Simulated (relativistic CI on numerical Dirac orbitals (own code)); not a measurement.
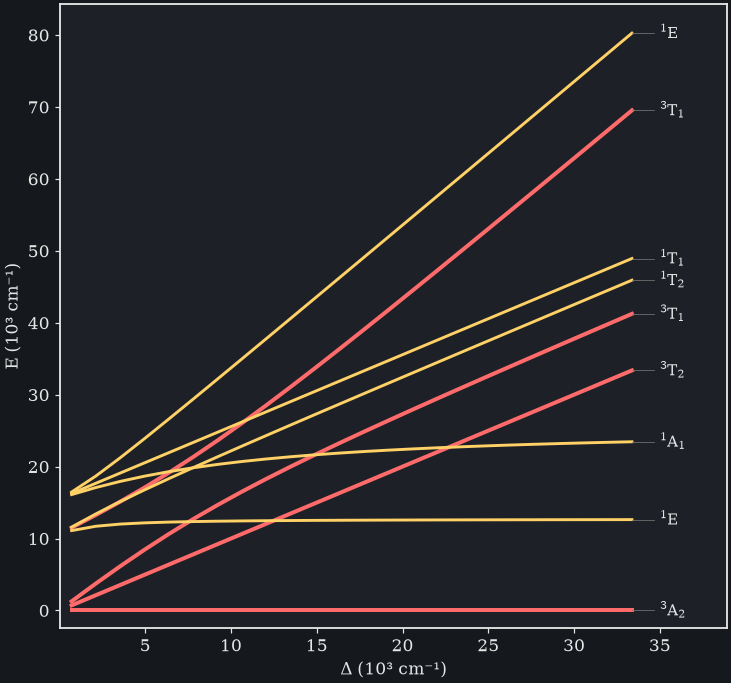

Energies of the terms of d⁸ in an octahedral field as Δ is swept, with B = 710 cm⁻¹, C = 3,520 cm⁻¹. Parametric ligand-field model of a d shell (Racah B and C, crystal field, no spin-orbit coupling), computed by exact diagonalisation. Parity subscripts are left off.

Where does the ground state change, and which bands are spin-allowed?

The ground term is ³A₂ over the whole range. At Δ = 24,850 cm⁻¹ the lowest spin-allowed transitions from ³A₂ go to ³T₂ at 24,800 cm⁻¹ (402 nm), ³T₁ at 32,400 cm⁻¹ (308 nm) and ³T₁ at 52,800 cm⁻¹ (190 nm).
